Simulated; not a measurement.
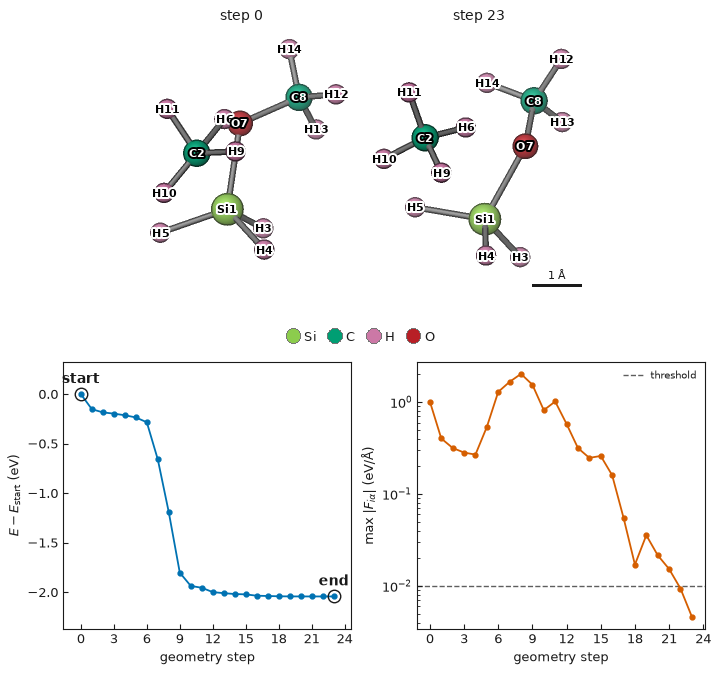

First and last geometry of a relaxation of C₂H₁₀OSi, with the history of the run. Style: ball-and-stick. Shown from a free direction.

These are results of RKS SPW92 (LDA)/6-31G, not measurements.

Input file:
```yaml
crystal:
  periodic: [false, false, false]
  atoms:
    - {symbol: Si, position_ang: [-0.895341, 0.549323, 0.624832]}
    - {symbol: C, position_ang: [-0.247870, -1.553888, 0.875060]}
    - {symbol: H, position_ang: [-1.049352, 1.938505, 0.041993]}
    - {symbol: H, position_ang: [-2.169652, -0.057274, 0.136392]}
    - {symbol: H, position_ang: [-0.863676, 0.812536, 2.084411]}
    - {symbol: H, position_ang: [0.623051, -0.552106, 0.134067]}
    - {symbol: O, position_ang: [0.788870, 0.502083, -0.139967]}
    - {symbol: C, position_ang: [1.104892, 0.952432, -1.452403]}
    - {symbol: H, position_ang: [-0.673023, -2.193923, 0.096607]}
    - {symbol: H, position_ang: [-0.888820, -1.635354, 1.755411]}
    - {symbol: H, position_ang: [0.715005, -1.985545, 1.185983]}
    - {symbol: H, position_ang: [0.701822, 0.268805, -2.204006]}
    - {symbol: H, position_ang: [0.665805, 1.940533, -1.588249]}
    - {symbol: H, position_ang: [2.188390, 1.013975, -1.550131]}
basis:
  gaussian: {orbitals: 6-31G}
hamiltonian: {xc: lda}
relax: {f_tol: 0.01, max_steps: 60, escape_saddle: false}
```

Launched with:
```bash
dft run in.yaml --threads 8 --pin off --events-out ev --progress --plain --max-ram 19148MiB
```

Q: What do the curves and the structures tell?

A: It converged. O7 moves most after the best rigid fit: 1.14 Å. By element the largest moves are O 1.14 Å, H 1.09 Å, Si 0.67 Å, C 0.63 Å. Near-neighbour distances that change, for instance: Si1–C2 2.215 → 3.471 Å, H6–O7 1.102 → 2.200 Å, Si1–H6 1.939 → 2.840 Å, C2–H6 1.520 → 1.107 Å. Bonds break, among them: H6–O7 (1.10 → 2.20 Å). Bond angles that change, for instance: H4–Si1–O7 129.1° → 105.6°, H3–Si1–O7 87.5° → 109.6°, H3–Si1–H4 99.2° → 111.0°. Among other motions, groups turn about O7–C8 by about 105°. After 23 geometry steps the energy has fallen by 2.042 eV. Largest force component: 1 eV/Å at the start, 0.0046 eV/Å at the end.

```csv
step,"E − E(0), eV","largest force component, eV/Å"
0,0.0000,1.0133
1,-0.1522,0.4022
2,-0.1841,0.3172
3,-0.1970,0.2826
4,-0.2132,0.2686
5,-0.2354,0.5370
6,-0.2840,1.2915
7,-0.6588,1.6616
8,-1.1926,2.0274
9,-1.8018,1.5452
10,-1.9359,0.8173
11,-1.9545,1.0157
12,-1.9983,0.5790
13,-2.0089,0.3163
14,-2.0176,0.2474
15,-2.0212,0.2597
16,-2.0347,0.1605
17,-2.0375,0.0554
18,-2.0405,0.0171
19,-2.0417,0.0356
20,-2.0420,0.0216
21,-2.0422,0.0153
22,-2.0422,0.0094
23,-2.0422,0.0046
```

Limits of the set-up: the basis has no polarisation functions, which atoms past neon need.

Cost: the run behind this (14 atoms in its input) took 12 s of wall time on 8 threads of Arm Neoverse V2. The host was shared, so the time is rough. The program was a development build.
